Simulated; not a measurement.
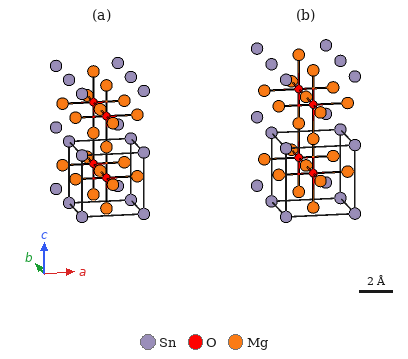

The structure of solid Mg3SnO (built on the antiperovskite type) before (left) and after (right) a relaxation, at one scale.

The picture is a ball-and-stick view of the cell of the calculation, repeated 1 × 2 × 2 with one cell outlined, seen slightly off an axis.

Computed with DFT, PBEsol, plane waves, PAW.

Input
```yaml
crystal:
  lattice:
    - [3.89897514, 0.0, 0.0]
    - [0.0, 3.89897514, 0.0]
    - [0.0, 0.0, 3.89897514]
  atoms:
    - { symbol: Sn, position: [0.0, 0.0, 0.0] }
    - { symbol: O, position: [0.5, 0.5, 0.5] }
    - { symbol: Mg, position: [0.5, 0.5, 0.0] }
    - { symbol: Mg, position: [0.5, 0.0, 0.5] }
    - { symbol: Mg, position: [0.0, 0.5, 0.5] }
kpoints:
  mp_grid: { grid: [6, 6, 6] }
hamiltonian:
  xc: pbesol
scf:
  occupations: { method: fermi_dirac, width: 0.03 }
relax:
  f_tol: 0.01
  cell: {}
  max_steps: 120
```

Run as
```bash
dft run input.yaml --threads 2 --pin off --max-ram 29491MiB --backend cpu --events-out ev --progress --plain --runs-dir out
```

Describe what moved and what it gained.

Answer. The atoms keep their places relative to the cell (all moves are under 0.005 Å). The drawn cell changes as follows: a = b = c 3.899 → 4.346 Å (+11.5 %); the volume changes by +38.5 %. Among the contacts that change: Sn1–Mg3 2.757 → 3.073 Å, Mg3–Mg4 2.757 → 3.073 Å, O2–Mg3 1.949 → 2.173 Å. The space group stays Pm-3m (No. 221). The energy falls by 512 meV per atom in 6 accepted moves (8 points after the start). All forces vanish by symmetry, so only the cell relaxes. Pressure: 47.46 GPa at the start and 0.02 GPa at the end. At 2 points the geometry stayed and the basis and grid were re-selected for the new cell (energy shift of 24.1 meV per atom at most each time).

Timing: a run of the PBEsol relaxation behind this (5 atoms in its input) took 7.9 s on 2 threads of AMD EPYC 7R13 (Zen 3), with a peak memory of 0.5 GiB. The host was shared, and the program was a development build.
